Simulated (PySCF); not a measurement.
C8H15Al (SMILES [AlH2][CH]1CCC2(CC1)CC2)

Input file:

```
{"job": {"kind": "nmr", "xc": "PBE0", "basis": "pcSseg-1"}, "charge": 0, "multiplicity": 1}
Al     3.422320     0.218104    -0.110762
C      1.596763    -0.535557     0.253580
C      0.794646    -0.840939    -1.022406
C     -0.653794    -1.191043    -0.676230
C     -1.291587    -0.058227     0.101410
C     -0.527506     0.273140     1.366948
C      0.920740     0.616131     1.022086
C     -2.784280     0.085138     0.093244
C     -1.931213     1.063329    -0.662514
H      3.855386     1.493296     0.661587
H      4.428393    -0.307371    -1.166340
H      1.532014    -1.433859     0.890248
H      0.803784     0.036592    -1.678863
H      1.257213    -1.667695    -1.569198
H     -1.222242    -1.386530    -1.588174
H     -0.669941    -2.101167    -0.068741
H     -1.002894     1.108155     1.886675
H     -0.543631    -0.592739     2.035983
H      0.939646     1.523418     0.403814
H      1.486540     0.836740     1.936186
H     -3.366553    -0.627037    -0.472007
H     -3.273177     0.424555     0.994161
H     -1.844749     2.068050    -0.276173
H     -1.937612     1.015281    -1.741288
```

Launched as:

```sh
OMP_NUM_THREADS=1 python probes_run.py task.json out
```

Geometry: GFN2-xTB.

All numbers below come from PBE0/pcSseg-1, SCF density, gas phase, non-relativistic (PySCF 2.14.0).

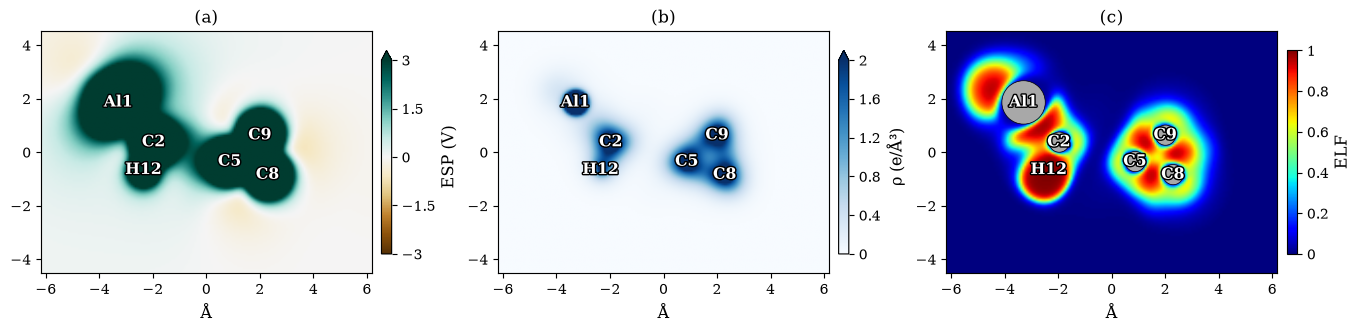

Figure 1. (a) molecular electrostatic potential; (b) total electron density; (c) ELF on the plane of atoms C8, C5 and C9. Grey discs cover the atomic cores in the ELF map.

Interpret the plot.

Answer. Atoms in the plane: Al, C and H. C–C (1.50 Å): ρ at the midpoint is about 1.6 e/Å³; the ELF peaks at about 0.90 between the atoms (a shared electron pair). C–Al (2.01 Å): ρ is about 0.68 e/Å³ halfway; the ELF peaks at about 0.95 between the atoms, as expected for a polar covalent bond. C–H (1.10 Å): the density is about 1.9 e/Å³ at the midpoint; the ELF climbs to about 1 towards the hydrogen, as it does in any bond to H: a covalent bond by its length. In this plane, outside the dense part of the molecule, the potential is most negative (−0.6 V) near C8.

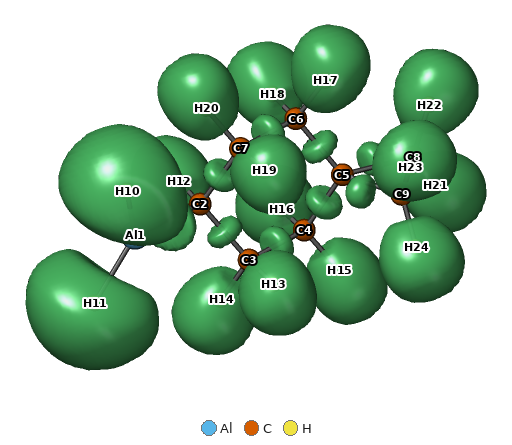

Figure 2. Isosurface of the electron localisation function at 0.85 (green), seen at a tilt. Core shells and regions of very low density are left out.

What do the ELF domains correspond to?

Answer. The surface consists of one region between bonded Al–C atoms (shared pairs), nine regions between bonded C–C atoms (shared pairs) and 15 regions around hydrogen nuclei.

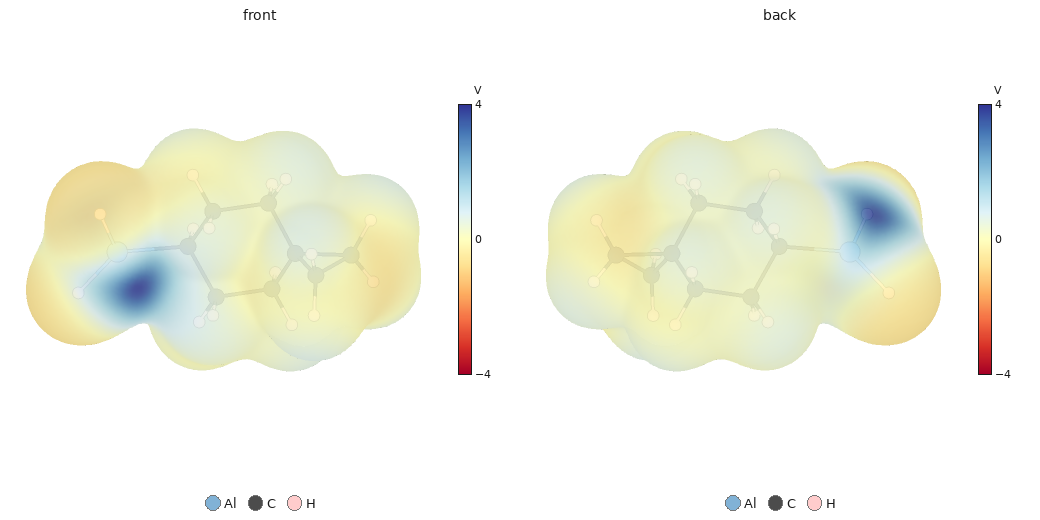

Figure 3. The molecular electrostatic potential painted on the density surface at 0.002 e/bohr³, seen from the front and from behind; the colour scale runs from red (negative) to blue (positive).

Describe the electrostatic potential map.

Answer. The most negative region (about −0.6 V) lies over H10 and H11, the most positive (about +3.5 V) over Al1.

How polar is the molecule by this calculation?

Answer. Its dipole moment is 0.75 D.

The PBE0/pcSseg-1 NMR shielding run behind this (24 atoms in its input) took 1.9 min (wall time) on one thread of Arm Neoverse N1, with a peak memory of 1.1 GiB. The host was shared, so the time is rough.
